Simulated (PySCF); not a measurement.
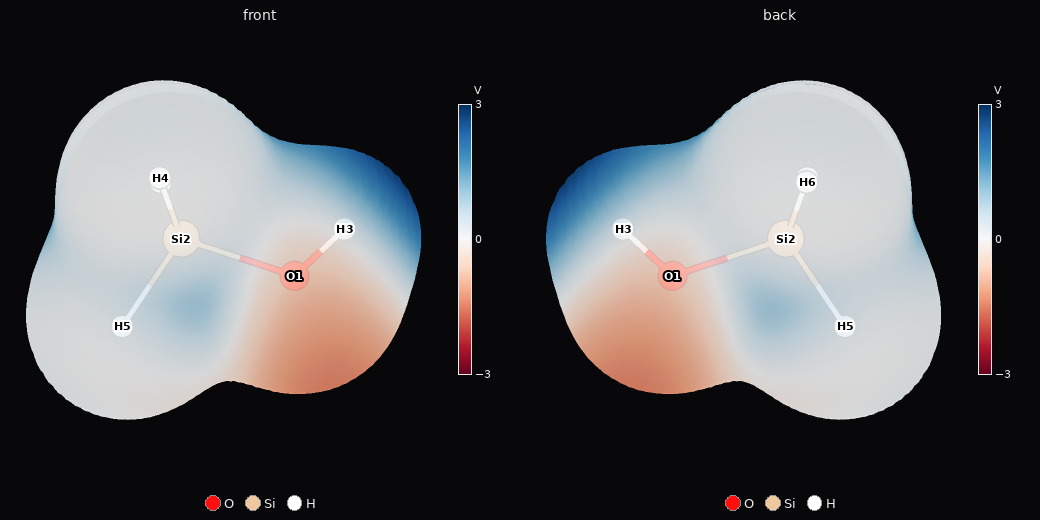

*H$_{4}$OSi. The molecular electrostatic potential painted on the density surface at 0.002 e/bohr³, seen from the front and from behind; red is negative and blue positive.*

Geometry: PBE0-D3(BJ)/ma-def2-SVP.

These are results of DFT single point, gas phase, functional M06-2X (PySCF 2.14.0, density-fitted response routines), not measurements.

```yaml
atoms:
  - { symbol: O, position_ang: [1.1434, -0.4986, -0.3541] }
  - { symbol: Si, position_ang: [-0.4070, 0.0330, -0.0101] }
  - { symbol: H, position_ang: [1.8848, -0.0681, 0.0787] }
  - { symbol: H, position_ang: [-0.7219, -0.1273, 1.4429] }
  - { symbol: H, position_ang: [-1.3152, -0.8111, -0.8299] }
  - { symbol: H, position_ang: [-0.5759, 1.4748, -0.3692] }
```

Question: Describe the electrostatic potential map.

Answer: The most negative region (about −1.4 V) lies over O1, the most positive (about +2.7 V) over H3. O1 is a likely acceptor of a hydrogen bond.

Question: How polar is the molecule by this calculation?

Answer: Its dipole moment is 1.39 D.

Run time: the PySCF run behind this (6 atoms in its input) took 5.4 s of wall time on one thread of Intel Xeon Platinum 8259CL, with a peak memory of 0.47 GiB. The host was shared with other jobs.
